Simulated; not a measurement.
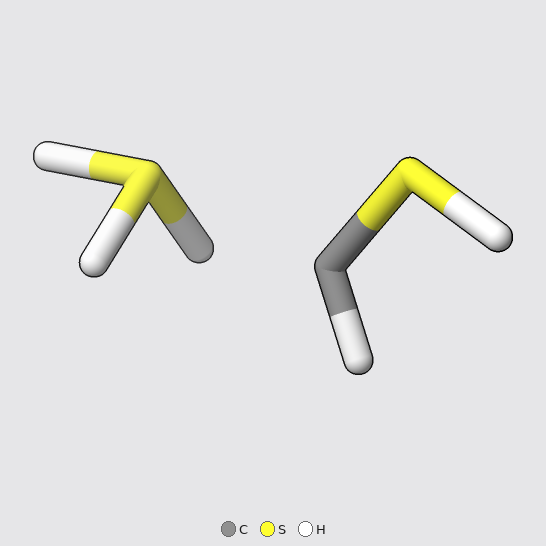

Figure made from data computed with an electronic-structure code.

Rendered structure (stick style). Every bond is drawn as one stick, whatever its order.

The species has charge +1 and is a spin singlet.

Question: Count the atoms of each element.

Answer: CH₅S₂⁺, 8 atoms: 1 carbon, 5 hydrogen and 2 sulfur. Judged by distances it falls into 2 fragments: CH2S, H3S.

Question: How many bonds of each kind are drawn?

Answer: 4 S–H, 1 C–S, 1 C–H. Sticks follow a distance rule.

The PBE0-D4/def2-TZVP run behind this (8 atoms in its input) needed 61 s of wall time on 2 threads of Arm Neoverse V1. The host was shared with other jobs. The program was a development build.
